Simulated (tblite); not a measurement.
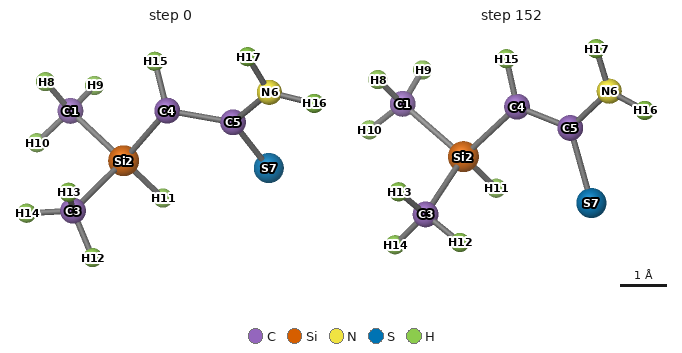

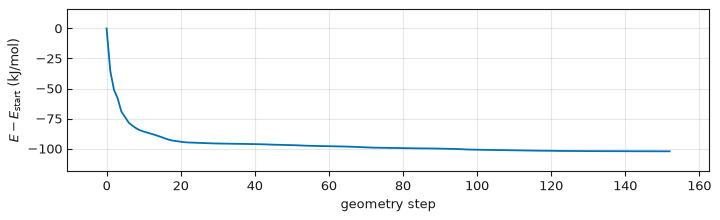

First and last geometry of a relaxation of C4H10NSSi (multiplicity 2), with the history of the run. A ball-and-stick model, seen at a tilt.

Level of theory: GFN2-xTB geometry optimisation, gas phase in tblite. 

Read the history and describe the run.

Answer. It converged. The energy falls by 102.1 kJ/mol in 152 geometry steps. The largest move after the best rigid fit is that of S7, 1.34 Å. Largest moves by element: S 1.34 Å, H 0.92 Å, C 0.43 Å, Si 0.21 Å, N 0.13 Å. Among the contacts that change: Si2–S7 3.174 → 3.268 Å, C4–C5 1.458 → 1.370 Å, C5–S7 1.641 → 1.710 Å, N6–H17 1.068 → 1.006 Å. Among the angles between lasting bonds that change: Si2–C4–C5 114.3° → 123.0°, H8–C1–H9 114.2° → 107.7°, Si2–C4–H15 114.9° → 120.4°. Among other motions, groups turn about Si2–C3 by about 45°.

Time and hardware: the GFN2-xTB geometry optimisation behind this (17 atoms in its input) took 1.3 s of wall time on one thread of Arm Neoverse V1, with a peak memory of 0.17 GiB. The host was shared, so the time is rough.
